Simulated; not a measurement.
# Na2Rh: a trial structure relaxed, part 2 of 3

Where does Na2Rh go from the start given, anti-CaC2 type (I4/mmm, No. 139)?

DFT PBE, scalar-relativistic, plane waves, PAW. The steps go on from the part before.

### Step 4. The relaxation

input.yaml reads:

```yaml
crystal:
  lattice:
    - [-1.4374113282, 1.4374113282, 7.77352539]
    - [1.4374113282, -1.4374113282, 7.77352539]
    - [1.4374113282, 1.4374113282, -7.77352539]
  atoms:
    - { symbol: Na, position: [0.6407044741, 0.6407044741, 0.0] }
    - { symbol: Na, position: [0.3592955259, 0.3592955259, 0.0] }
    - { symbol: Rh, position: [0.0, 0.0, 0.0] }
basis:
  ecutwfc: 420
kpoints:
  mp_grid: { grid: [22, 22, 22] }
hamiltonian:
  xc: pbe
scf:
  occupations: { method: gaussian, width: 0.1 }
output:
  forces: true
  stress: true
  eigenvalues: true
relax:
  adjacent_minimum: "off"
  f_tol: 0.01
  max_steps: 80
  cell: { stress_tol: 0.05 }
```

Launch:

```console
$ dft run input.yaml --threads 1 --pin off --max-ram 2560MiB --backend cpu --events-out ev --progress --plain --runs-dir out
```

Output:

```text
Warning: RAYON_NUM_THREADS=1 ignored (pool sized by the plan → 1); use --threads N
basis.fft_grid_basis auto: the FFT boxes are laid along the combinations [[1, 0, 1], [0, 1, 1], [0, 0, 1]] of the cell's own vectors, 2.875, 2.875 and 8.035 Å long. The dense box has 20×20×54 points. Along the cell's own vectors, as sized, it would have 54×54×54, 7.29 times as many. Of the 16 symmetry operations that the crystal satisfies within crystal.symmetry.tolerance (time reversal apart; of a slab, those that keep its plane) the dense box along the cell's own vectors carries 16, and the one as laid loses 12 of those. basis.fft_grid_basis: typed keeps the cell's own vectors: state it where this run's energies or levels are differenced outside the engine with another run's, or held beside a run that keeps those vectors.
Engine: dft, aarch64-unknown-linux-gnu
Pseudopotentials: kind: paw
Pseudopotential: Na, paw, valence charge 9, recommended cutoff 420 eV (normal), Na.paw
Pseudopotential: Rh, paw, valence charge 17, recommended cutoff 420 eV (normal), Rh.paw
Functional definition: PBE
  parameter kappa = 0.804
  parameter beta = 0.06672455060314922
  exchange = pbe_x(kappa = kappa, mu = beta*pi^2/3)
  correlation = pbe_c(beta = beta)
Crystal: 3 atoms, lattice volume = 64.245 Å³
Basis set: ecut = 420 eV, 1253 PW (Γ), FFT grids on a1+a3, a2+a3, a3, exchange–correlation on 40×40×108 points (8 copies of the dense FFT grid, shifted against one another)
Bands: 22, of which v1, the nominal top of the filled ones, is band 18 counted from 1 (17 counted from 0)
Symmetry: 16 space group operations
Space group: I4/mmm (ITA 139), of the structure as read, at distance tolerance 4.0e-5 Å
k-points: 834 of 10648
Non-local potential: Na, projectors of the file, l = 0: 3, l = 1: 2, l = 2: 1
Non-local potential: Rh, projectors of the file, l = 0: 3, l = 1: 2, l = 2: 2, l = 3: 1
PAW form: soft (Blöchl's): semilocal exchange-correlation on the pseudo side does not see the compensation charge
PAW one-centre angular grid: Na, 110 points (default); XC on 64 Gauss nodes
PAW one-centre angular grid: Rh, 590 points (default); XC on 64 Gauss nodes
Initial density: superposition of atomic densities (neutral atoms: chi_scale 0, normalization atom), corrected by the library's trained network
Initial wavefunctions: pseudopotential atomic-orbital guess
Functional: x = pbe(κ = 0.804, μ = 0.2195149727645171), c = pbe(β = 0.06672455060314922)
SCF iter   1: F=—  HF=-9374.597540 eV  |F-HF|=—  |Δ(HF+E_count)|=         —  Δρ=7.35e-3  dr2=1.21e-2  ethr=1.77e-3  ⟨swp⟩=4.9  Hψ=69313  notcnv=0
preconditioner: auto → Kerker (q_TF=auto, 2.466 Å⁻¹)  [metal: Δε(μ)=0.003 eV  Ē_g=5.134 eV  σ=0.100 eV  W_gap=0.01  n_scr=14 (ndim 8)  ℏωp=15.4 eV  f_vac=0.000  D(μ)=3.92/eV (n_scr^D=44)]
SCF iter   2: F=—  HF=-9374.596152 eV  |F-HF|=—  |Δ(HF+E_count)|=   1.39e-3  Δρ=2.50e-3  dr2=1.98e-3  ethr=3.45e-5  ⟨swp⟩=2.0  Hψ=29660  notcnv=0  defer=1
SCF iter   3: F=—  HF=-9374.595905 eV  |F-HF|=—  |Δ(HF+E_count)|=   2.47e-4  Δρ=1.08e-3  dr2=6.43e-4  ethr=5.66e-6  ⟨swp⟩=1.0  Hψ=18017  notcnv=0  defer=1
SCF iter   4: F=—  HF=-9374.595828 eV  |F-HF|=—  |Δ(HF+E_count)|=   7.75e-5  Δρ=3.06e-4  dr2=9.75e-5  ethr=1.84e-6  ⟨swp⟩=1.0  Hψ=18025  notcnv=0  defer=1
SCF iter   5: F=—  HF=-9374.595833 eV  |F-HF|=—  |Δ(HF+E_count)|=   5.25e-6  Δρ=8.30e-5  dr2=7.90e-6  ethr=2.79e-7  ⟨swp⟩=1.9  Hψ=21378  notcnv=0  defer=1
SCF iter   6: F=—  HF=-9374.595832 eV  |F-HF|=—  |Δ(HF+E_count)|=   1.02e-6  Δρ=4.13e-5  dr2=1.23e-6  ethr=2.26e-8  ⟨swp⟩=2.0  Hψ=24209  notcnv=0  defer=1
SCF iter   7: F=—  HF=-9374.595832 eV  |F-HF|=—  |Δ(HF+E_count)|=   1.20e-7  Δρ=1.36e-5  dr2=1.39e-7  ethr=3.52e-9  ⟨swp⟩=2.0  Hψ=25768  notcnv=0  defer=1
SCF iter   8: F=-9374.595832 eV  HF=-9374.595832 eV  |F-HF|=5.22e-9  |Δ(HF+E_count)|=   2.07e-8  Δρ=5.07e-6  dr2=1.51e-8  ethr=2.86e-10  ⟨swp⟩=5.2  Hψ=58737  notcnv=0
SCF 1 converged in 8 iterations: F = -9374.595832 eV  dr2 = 1.51e-8
relax step   1: F+E_penalty+E_count = -9374.59583202 eV  Δ(F+E_penalty+E_count) = +0.000e0 eV  max|allowed force component| = 2.764e-2 eV/Å  Δτ_max = 0.0000 Å  P = -0.143 GPa  Ω = 64.245 Å³  (8 SCF iters, dr2 threshold 1.00e-7 eV, accepted)
Crystal: 3 atoms, lattice volume = 64.660 Å³
Basis set: ecut = 420 eV, 1271 PW (Γ), FFT grids on a1+a3, a2+a3, a3, exchange–correlation on 40×40×108 points (8 copies of the dense FFT grid, shifted against one another)
Initial density: handed on by an earlier stage of this run
Initial wavefunctions: those handed on with the density
iter 1 solved again at ethr=4.05e-4 eV; its pass at ethr=3.10e-3 eV (dr2=1.42e-1 eV) is discarded
SCF iter   1: F=—  HF=-9374.608445 eV  |F-HF|=—  |Δ(HF+E_count)|=         —  Δρ=7.06e-3  dr2=1.41e-1  ethr=4.05e-4  ⟨swp⟩=1.0  Hψ=90134  notcnv=0
preconditioner: auto → Kerker (q_TF=auto, 2.463 Å⁻¹)  [metal: Δε(μ)=0.001 eV  Ē_g=5.223 eV  σ=0.100 eV  W_gap=0.00  n_scr=14 (ndim 8)  ℏωp=15.3 eV  f_vac=0.000  D(μ)=3.57/eV (n_scr^D=34)]
SCF iter   2: F=—  HF=-9374.601356 eV  |F-HF|=—  |Δ(HF+E_count)|=   7.09e-3  Δρ=3.53e-3  dr2=5.29e-2  ethr=4.01e-4  ⟨swp⟩=1.0  Hψ=18348  notcnv=0
SCF iter   3: F=—  HF=-9374.596608 eV  |F-HF|=—  |Δ(HF+E_count)|=   4.75e-3  Δρ=7.09e-4  dr2=2.49e-3  ethr=1.51e-4  ⟨swp⟩=1.0  Hψ=18348  notcnv=0
SCF iter   4: F=—  HF=-9374.596280 eV  |F-HF|=—  |Δ(HF+E_count)|=   3.28e-4  Δρ=2.88e-4  dr2=6.61e-5  ethr=7.12e-6  ⟨swp⟩=1.0  Hψ=18348  notcnv=0
SCF iter   5: F=—  HF=-9374.596298 eV  |F-HF|=—  |Δ(HF+E_count)|=   1.86e-5  Δρ=9.28e-5  dr2=4.99e-6  ethr=1.89e-7  ⟨swp⟩=2.8  Hψ=33818  notcnv=0
SCF iter   6: F=—  HF=-9374.596298 eV  |F-HF|=—  |Δ(HF+E_count)|=   4.09e-7  Δρ=3.04e-5  dr2=6.29e-7  ethr=1.42e-8  ⟨swp⟩=2.0  Hψ=27730  notcnv=0
SCF iter   7: F=-9374.596298 eV  HF=-9374.596298 eV  |F-HF|=1.13e-8  |Δ(HF+E_count)|=   1.18e-7  Δρ=1.02e-5  dr2=6.54e-8  ethr=5.50e-10  ⟨swp⟩=4.9  Hψ=70139  notcnv=0
SCF 2 converged in 7 iterations: F = -9374.596298 eV  dr2 = 6.54e-8
relax step   2: F+E_penalty+E_count = -9374.59629782 eV  Δ(F+E_penalty+E_count) = -4.658e-4 eV  max|allowed force component| = 3.217e-2 eV/Å  Δτ_max = 0.0336 Å  P = +0.067 GPa  Ω = 64.660 Å³  energy of the carried Pulay correction = -5.554e-5 eV  (7 SCF iters, dr2 threshold 1.93e-7 eV, accepted)
Crystal: 3 atoms, lattice volume = 64.394 Å³
iter 1 solved again at ethr=1.28e-4 eV; its pass at ethr=3.10e-3 eV (dr2=4.50e-2 eV) is discarded
SCF iter   1: F=—  HF=-9374.600596 eV  |F-HF|=—  |Δ(HF+E_count)|=         —  Δρ=4.04e-3  dr2=4.60e-2  ethr=1.28e-4  ⟨swp⟩=1.0  Hψ=74713  notcnv=0
preconditioner: auto → Kerker (q_TF=auto, 2.465 Å⁻¹)  [metal: Δε(μ)=0.002 eV  Ē_g=5.081 eV  σ=0.100 eV  W_gap=0.01  n_scr=14 (ndim 8)  ℏωp=15.3 eV  f_vac=0.000  D(μ)=4.12/eV (n_scr^D=44)]
SCF iter   2: F=—  HF=-9374.598389 eV  |F-HF|=—  |Δ(HF+E_count)|=   2.21e-3  Δρ=2.03e-3  dr2=1.74e-2  ethr=1.28e-4  ⟨swp⟩=1.0  Hψ=18348  notcnv=0
SCF iter   3: F=—  HF=-9374.596907 eV  |F-HF|=—  |Δ(HF+E_count)|=   1.48e-3  Δρ=4.37e-4  dr2=8.23e-4  ethr=4.97e-5  ⟨swp⟩=1.0  Hψ=18348  notcnv=0
SCF iter   4: F=—  HF=-9374.596797 eV  |F-HF|=—  |Δ(HF+E_count)|=   1.09e-4  Δρ=2.02e-4  dr2=2.57e-5  ethr=2.35e-6  ⟨swp⟩=1.0  Hψ=18354  notcnv=0
SCF iter   5: F=—  HF=-9374.596818 eV  |F-HF|=—  |Δ(HF+E_count)|=   2.01e-5  Δρ=5.57e-5  dr2=1.94e-6  ethr=7.33e-8  ⟨swp⟩=2.7  Hψ=30945  notcnv=0
SCF iter   6: F=—  HF=-9374.596818 eV  |F-HF|=—  |Δ(HF+E_count)|=   1.59e-7  Δρ=2.35e-5  dr2=3.17e-7  ethr=5.55e-9  ⟨swp⟩=2.0  Hψ=23454  notcnv=0
SCF iter   7: F=-9374.596818 eV  HF=-9374.596818 eV  |F-HF|=1.36e-8  |Δ(HF+E_count)|=   1.56e-8  Δρ=7.45e-6  dr2=3.51e-8  ethr=1.85e-10  ⟨swp⟩=4.4  Hψ=63947  notcnv=0
SCF 3 converged in 7 iterations: F = -9374.596818 eV  dr2 = 3.51e-8
relax step   3: F+E_penalty+E_count = -9374.59681771 eV  Δ(F+E_penalty+E_count) = -5.199e-4 eV  max|allowed force component| = 6.863e-3 eV/Å  Δτ_max = 0.0154 Å  P = +0.009 GPa  Ω = 64.394 Å³  energy of the carried Pulay correction = -2.000e-5 eV  (7 SCF iters, dr2 threshold 6.47e-8 eV, accepted)
Crystal: 3 atoms, lattice volume = 64.318 Å³
iter 1 solved again at ethr=1.17e-5 eV; its pass at ethr=3.10e-3 eV (dr2=4.08e-3 eV) is discarded
SCF iter   1: F=—  HF=-9374.597183 eV  |F-HF|=—  |Δ(HF+E_count)|=         —  Δρ=1.19e-3  dr2=4.06e-3  ethr=1.17e-5  ⟨swp⟩=1.0  Hψ=71510  notcnv=0
preconditioner: auto → Kerker (q_TF=auto, 2.465 Å⁻¹)  [metal: Δε(μ)=0.001 eV  Ē_g=5.118 eV  σ=0.100 eV  W_gap=0.01  n_scr=14 (ndim 8)  ℏωp=15.4 eV  f_vac=0.000  D(μ)=3.99/eV (n_scr^D=44)]
SCF iter   2: F=—  HF=-9374.597001 eV  |F-HF|=—  |Δ(HF+E_count)|=   1.83e-4  Δρ=5.95e-4  dr2=1.53e-3  ethr=1.16e-5  ⟨swp⟩=1.0  Hψ=18348  notcnv=0
SCF iter   3: F=—  HF=-9374.596874 eV  |F-HF|=—  |Δ(HF+E_count)|=   1.26e-4  Δρ=1.14e-4  dr2=7.13e-5  ethr=4.37e-6  ⟨swp⟩=1.0  Hψ=18348  notcnv=0
SCF iter   4: F=—  HF=-9374.596888 eV  |F-HF|=—  |Δ(HF+E_count)|=   1.35e-5  Δρ=4.56e-5  dr2=1.41e-6  ethr=2.04e-7  ⟨swp⟩=1.0  Hψ=18355  notcnv=0
SCF iter   5: F=—  HF=-9374.596886 eV  |F-HF|=—  |Δ(HF+E_count)|=   1.71e-6  Δρ=2.20e-5  dr2=1.81e-7  ethr=4.04e-9  ⟨swp⟩=2.0  Hψ=30814  notcnv=0
SCF iter   6: F=—  HF=-9374.596886 eV  |F-HF|=—  |Δ(HF+E_count)|=   4.61e-8  Δρ=5.67e-6  dr2=2.82e-8  ethr=5.17e-10  ⟨swp⟩=2.0  Hψ=27805  notcnv=0
SCF iter   7: F=-9374.596886 eV  HF=-9374.596886 eV  |F-HF|=1.82e-9  |Δ(HF+E_count)|=   1.70e-9  Δρ=3.31e-6  dr2=3.81e-9  ethr=6.59e-11  ⟨swp⟩=4.0  Hψ=64469  notcnv=0
SCF 4 converged in 7 iterations: F = -9374.596886 eV  dr2 = 3.81e-9
relax step   4: F+E_penalty+E_count = -9374.59688618 eV  Δ(F+E_penalty+E_count) = -6.846e-5 eV  max|allowed force component| = 1.453e-3 eV/Å  Δτ_max = 0.0032 Å  P = +0.009 GPa  Ω = 64.318 Å³  energy of the carried Pulay correction = -9.788e-6 eV  (7 SCF iters, dr2 threshold 2.31e-8 eV, accepted)
Crystal: 3 atoms, lattice volume = 64.329 Å³
iter 1 solved again at ethr=6.78e-7 eV; its pass at ethr=3.10e-3 eV (dr2=2.37e-4 eV) is discarded
SCF iter   1: F=—  HF=-9374.596896 eV  |F-HF|=—  |Δ(HF+E_count)|=         —  Δρ=2.68e-4  dr2=2.08e-4  ethr=6.78e-7  ⟨swp⟩=2.7  Hψ=87234  notcnv=0
preconditioner: auto → Kerker (q_TF=auto, 2.465 Å⁻¹)  [metal: Δε(μ)=0.001 eV  Ē_g=5.129 eV  σ=0.100 eV  W_gap=0.01  n_scr=14 (ndim 8)  ℏωp=15.4 eV  f_vac=0.000  D(μ)=3.95/eV (n_scr^D=44)]
SCF iter   2: F=—  HF=-9374.596889 eV  |F-HF|=—  |Δ(HF+E_count)|=   6.25e-6  Δρ=1.34e-4  dr2=8.21e-5  ethr=5.95e-7  ⟨swp⟩=1.0  Hψ=18348  notcnv=0
SCF iter   3: F=—  HF=-9374.596906 eV  |F-HF|=—  |Δ(HF+E_count)|=   1.71e-5  Δρ=2.85e-5  dr2=4.79e-6  ethr=2.35e-7  ⟨swp⟩=1.0  Hψ=18348  notcnv=0
SCF iter   4: F=—  HF=-9374.596904 eV  |F-HF|=—  |Δ(HF+E_count)|=   2.65e-6  Δρ=1.52e-5  dr2=1.71e-7  ethr=1.37e-8  ⟨swp⟩=1.0  Hψ=18349  notcnv=0
SCF iter   5: F=—  HF=-9374.596904 eV  |F-HF|=—  |Δ(HF+E_count)|=   3.53e-8  Δρ=5.30e-6  dr2=1.73e-8  ethr=4.88e-10  ⟨swp⟩=2.4  Hψ=30084  notcnv=0
SCF iter   6: F=-9374.596904 eV  HF=-9374.596904 eV  |F-HF|=1.42e-9  |Δ(HF+E_count)|=   4.61e-9  Δρ=1.60e-6  dr2=3.18e-9  ethr=2.29e-11  ⟨swp⟩=4.0  Hψ=60817  notcnv=0
SCF 5 converged in 6 iterations: F = -9374.596904 eV  dr2 = 3.18e-9
relax step   5: F+E_penalty+E_count = -9374.59690372 eV  Δ(F+E_penalty+E_count) = -1.754e-5 eV  max|allowed force component| = 2.052e-5 eV/Å  Δτ_max = 0.0000 Å  P = +0.001 GPa  Ω = 64.329 Å³  energy of the carried Pulay correction = -1.119e-5 eV  (6 SCF iters, dr2 threshold 8.02e-9 eV, accepted)
Basis set: ecut = 420 eV, 1271 PW (Γ), FFT grids on a1+a3, a2+a3, a3, exchange–correlation on 40×40×120 points (8 copies of the dense FFT grid, shifted against one another)
Initial wavefunctions: pseudopotential atomic-orbital guess (no wavefunctions were taken with the density)
iter 1 solved again at ethr=2.35e-8 eV; its pass at ethr=3.10e-3 eV (dr2=8.22e-6 eV) is discarded
SCF iter   1: F=—  HF=-9374.596658 eV  |F-HF|=—  |Δ(HF+E_count)|=         —  Δρ=1.88e-4  dr2=5.07e-7  ethr=2.35e-8  ⟨swp⟩=4.0  Hψ=128049  notcnv=0
preconditioner: auto → Kerker (q_TF=auto, 2.465 Å⁻¹)  [metal: Δε(μ)=0.001 eV  Ē_g=5.132 eV  σ=0.100 eV  W_gap=0.00  n_scr=14 (ndim 8)  ℏωp=15.4 eV  f_vac=0.000  D(μ)=3.94/eV (n_scr^D=44)]
SCF iter   2: F=—  HF=-9374.596838 eV  |F-HF|=—  |Δ(HF+E_count)|=   1.81e-4  Δρ=9.51e-5  dr2=1.40e-7  ethr=1.45e-9  ⟨swp⟩=2.0  Hψ=25149  notcnv=0
SCF iter   3: F=—  HF=-9374.596897 eV  |F-HF|=—  |Δ(HF+E_count)|=   5.93e-5  Δρ=4.36e-6  dr2=1.02e-8  ethr=4.00e-10  ⟨swp⟩=2.3  Hψ=30402  notcnv=0
SCF iter   4: F=—  HF=-9374.596898 eV  |F-HF|=—  |Δ(HF+E_count)|=   7.96e-8  Δρ=1.23e-6  dr2=4.91e-9  ethr=2.91e-11  ⟨swp⟩=1.2  Hψ=18512  notcnv=0
SCF iter   5: F=—  HF=-9374.596898 eV  |F-HF|=—  |Δ(HF+E_count)|=  6.78e-10  Δρ=7.77e-7  dr2=1.96e-9  ethr=1.40e-11  ⟨swp⟩=1.0  Hψ=18348  notcnv=0
SCF iter   6: F=—  HF=-9374.596898 eV  |F-HF|=—  |Δ(HF+E_count)|=  1.51e-10  Δρ=1.90e-7  dr2=1.37e-10  ethr=5.60e-12  ⟨swp⟩=1.0  Hψ=18348  notcnv=0
SCF iter   7: F=-9374.596898 eV  HF=-9374.596898 eV  |F-HF|=1.64e-11  |Δ(HF+E_count)|=  1.46e-11  Δρ=7.50e-8  dr2=1.82e-11  ethr=1.00e-12  ⟨swp⟩=5.0  Hψ=70138  notcnv=0
SCF 6 converged in 7 iterations: F = -9374.596898 eV  dr2 = 1.82e-11
relax step   6: F+E_penalty+E_count = -9374.59689753 eV  Δ(F+E_penalty+E_count) = +6.185e-6 eV  max|allowed force component| = 3.763e-5 eV/Å  Δτ_max = 0.0000 Å  P = +0.001 GPa  Ω = 64.329 Å³  stress off target by 2.47e-3 GPa  SCF on the basis re-selected at this cell (its energy is not comparable with the rows above)  (7 SCF iters)
basis re-selected at this cell: Δ(F+E_penalty+E_count) = +6.185e-6 eV, ΔP = +0.000 GPa vs the last step (what re-selecting the basis moved, of the pressure what is left beyond the Pulay correction that the steps carried, after the strain that the cell walked since its last selection, with what the two solves' SCF thresholds leave and, on support functions, any second-order correction that the steps lacked; it is no measure of the basis error at this ecutwfc). The dense FFT grid was sized anew with the basis: this SCF ran on 20×20×60 points, the steps before it on 20×20×54, so part of this shift can come from that change (see relax.cell in the input reference). This SCF's stress stands 2.47e-3 GPa from its target on what of the cell is left free (relax.cell.stress_tol is 5.00e-2 GPa) and its largest allowed force component is 3.76e-5 eV/Å (relax.f_tol is 1.00e-2 eV/Å): within both
SCF converged after 7 iterations
Free energy (F): -9374.596898 eV
Harris-Foulkes:  -9374.596898 eV  (|F-HF|=1.64e-11)
Internal energy: -9374.577179 eV  (E = F + TS)
E sigma→0 (E₀):  -9374.587038 eV
Entropy (-TS):   -0.019718 eV (-6.573 meV/atom)
Fermi energy:    7.052408 eV
--- Per-component energies (eV) ---
  E_band       = -696.075317
  E_kinetic    = 815.245492
  E_local      = -5971.833934  (includes V_loc(G=0)·N_el)
  E_nonlocal   = 589.629290
  E_hartree    = 2300.328284
  E_xc         = -298.351930
  E_vxc        = -376.602925  (∫ρ·V_xc dr)
  E_paw        = -4114.792582  (= ΣΔE_a)
  E_vpaw       = -353.170360  (= ΣTr[D̂ρ^β])
  E_aug_tail   = 0.000814  (compensation charges beyond the density's cutoff)
  E_ewald      = -2694.802613
  E_smearing   = -0.019718  (= −TS)
  E_closure    = 0.000000  (closes the sum)
  Σ components = -9374.596898   (vs F -9374.596898, Δ=0.00e0)
--- Forces (eV/Å), atoms counted from 1 ---
  atom   1  Na     0.00000000     0.00000000    -0.00003763
  atom   2  Na     0.00000000     0.00000000     0.00003763
  atom   3  Rh     0.00000000     0.00000000     0.00000000
  max |Σ_I F_I| component: 4.34e-19 eV/Å
--- Stress (GPa, compression-positive) ---
        0.000290       0.000000      -0.000000
        0.000000       0.000290      -0.000000
        0.000000       0.000000       0.002469
  P = ⅓ Tr σ = 0.0010 GPa (0.010 kbar)
--- Band table (eV; the first three rows and the last of 834) ---
  k-point 0: bands = ["-70.2724", "-45.2797", "-45.2793", "-38.1599", "-38.1599", "-38.0191", "-17.1774", "-17.1580", "-17.1199", "-17.1199", "-17.1186", "-17.1186", "2.4095", "4.2313", "4.2522", "5.7012", "6.1851", "6.9464", "6.9464", "7.5659", "12.3917", "14.4759"]
  k-point 1: bands = ["-70.2717", "-45.2789", "-45.2785", "-38.1639", "-38.1636", "-38.0183", "-17.1759", "-17.1571", "-17.1246", "-17.1239", "-17.1235", "-17.1226", "2.5001", "4.2813", "4.3176", "5.6899", "6.2254", "6.9085", "7.0029", "7.5117", "12.4959", "14.5236"]
  k-point 2: bands = ["-70.2697", "-45.2765", "-45.2762", "-38.1753", "-38.1745", "-38.0160", "-17.1716", "-17.1543", "-17.1379", "-17.1375", "-17.1354", "-17.1340", "2.7678", "4.4306", "4.5075", "5.6501", "6.3487", "6.7992", "7.1852", "7.3544", "12.7983", "14.6665"]
  k-point 833: bands = ["-70.2724", "-45.2798", "-45.2792", "-38.1599", "-38.1599", "-38.0191", "-17.1726", "-17.1629", "-17.1197", "-17.1197", "-17.1189", "-17.1189", "2.5976", "3.9799", "4.2313", "4.8193", "6.9464", "6.9464", "7.5659", "8.2582", "9.9617", "17.0166"]
--- Relaxed structure (5 steps of the walk, 5 accepted, 1 SCFs on fresh bases) ---
  F+E_penalty+E_count = -9374.59689753 eV   max|allowed force component| = 3.763e-5 eV/Å   (the final SCF, on the basis selected at the relaxed cell)
  cell:  # Å, volume = 64.3286 Å³
    - [-1.4319409783751567, 1.4319409783751567, 7.843212028739678]
    - [1.4319409783751567, -1.4319409783751567, 7.843212028739678]
    - [1.4319409783751567, 1.4319409783751567, -7.843212028739678]
  atoms:
    - { symbol: Na, position: [0.639737407044239, 0.639737407044239, -6.391004726980976e-34] }
    - { symbol: Na, position: [0.3602625929557613, 0.3602625929557613, -9.832623992054833e-34] }
    - { symbol: Rh, position: [-3.719298063931174e-20, -3.719298063931018e-20, 1.4836812370349656e-33] }
```

It took 5.4 min on 1 thread of Arm Neoverse V1, shared host; peak memory 1.1 GiB.

Step by step:

```
step  E - E(step 1) (eV/cell)  largest force component (eV/Å)  pressure (GPa)  volume (Å³)
   1                   0.0000                          0.0276           -0.14        64.25
   2                  -0.0005                          0.0322            0.07        64.66
   3                  -0.0010                          0.0069            0.01        64.39
   4                  -0.0011                          0.0015            0.01        64.32
   5                  -0.0011                          0.0000            0.00        64.33
   6                  -0.0011                          0.0000            0.00        64.33
```

Step 1 is the start. Step 6 repeats the geometry before it on a plane-wave basis chosen anew for that cell, so its energy need not be comparable with the rows above.

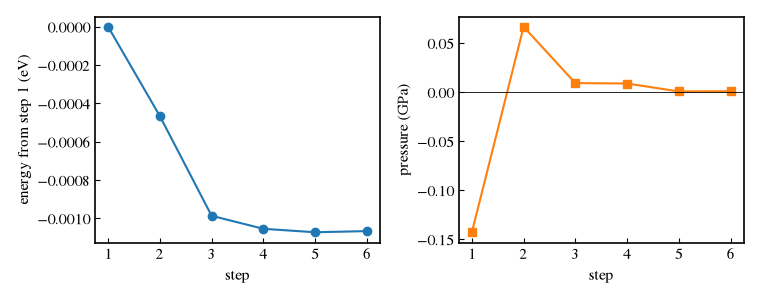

Energy and pressure along the relaxation.

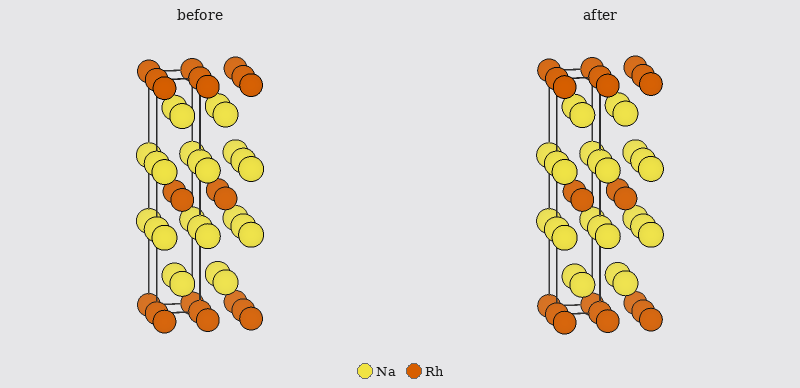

The structure before (left) and after (right) the relaxation, drawn at the same scale. The change is too small to see at this scale.

Lengths and angles in the start's conventional setting:

|  | before | after | change |
| --- | --- | --- | --- |
| a (Å) | 2.875 | 2.864 | -0.4 % |
| b (Å) | 2.875 | 2.864 | -0.4 % |
| c (Å) | 15.547 | 15.686 | +0.9 % |
| volume (Å³/atom) | 21.42 | 21.44 | +0.1 % |
| shortest distance (Å) | 2.875 | 2.864 | -0.4 % |
| space group (0.01 Å) | I4/mmm | I4/mmm | same |

The run keeps the 16 symmetry operations of the start, so it could not have lowered the symmetry.

[end of part 2 of 3]
